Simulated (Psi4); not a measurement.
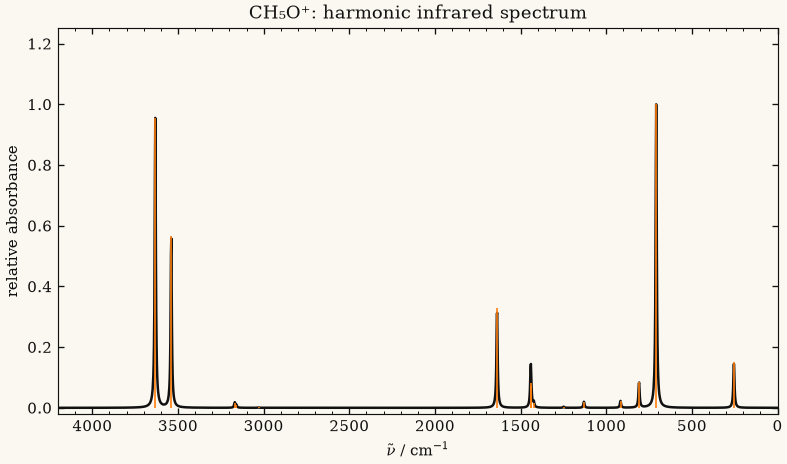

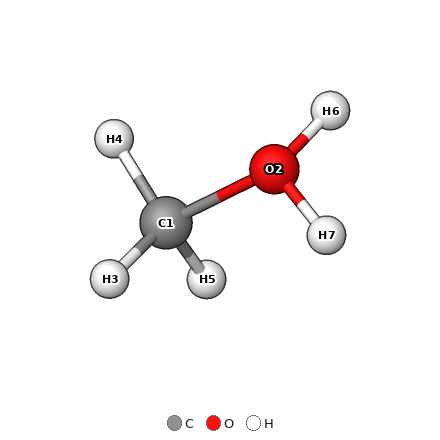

Infrared spectrum of CH₅O⁺, SMILES C[OH2+]. Unscaled harmonic wavenumbers and double-harmonic intensities, BP86/6-31G(d,p), Psi4, at a geometry relaxed at this level, isolated molecule. Lorentzian lines of 8 cm⁻¹ full width. Close modes add up in the curve.

### Which lines are the most intense?

708.6 cm⁻¹ (319.3 km/mol), 3632.8 cm⁻¹ (304.7 km/mol) and 3539.6 cm⁻¹ (180.3 km/mol).

### List the modes.

| cm⁻¹ | km/mol |
| --- | --- |
| 255.0 | 48.5 |
| 708.6 | 319.3 |
| 808.7 | 27.1 |
| 916.9 | 7.1 |
| 1130.3 | 6.4 |
| 1248.6 | 1.2 |
| 1423.4 | 5.3 |
| 1439.6 | 26.3 |
| 1441.7 | 22.9 |
| 1637.7 | 105.0 |
| 3030.0 | 0.4 |
| 3159.3 | 2.6 |
| 3168.5 | 5.5 |
| 3539.6 | 180.3 |
| 3632.8 | 304.7 |

Caveats: double-zeta basis.

Timing: the Psi4 run behind this (7 atoms in its input) took 1.9 min (wall time) on one thread of Intel Xeon Platinum 8488C (Sapphire Rapids). The command was `psi4 -i ch5o.in -o ch5o.out -n 1`. The host was shared with other jobs.
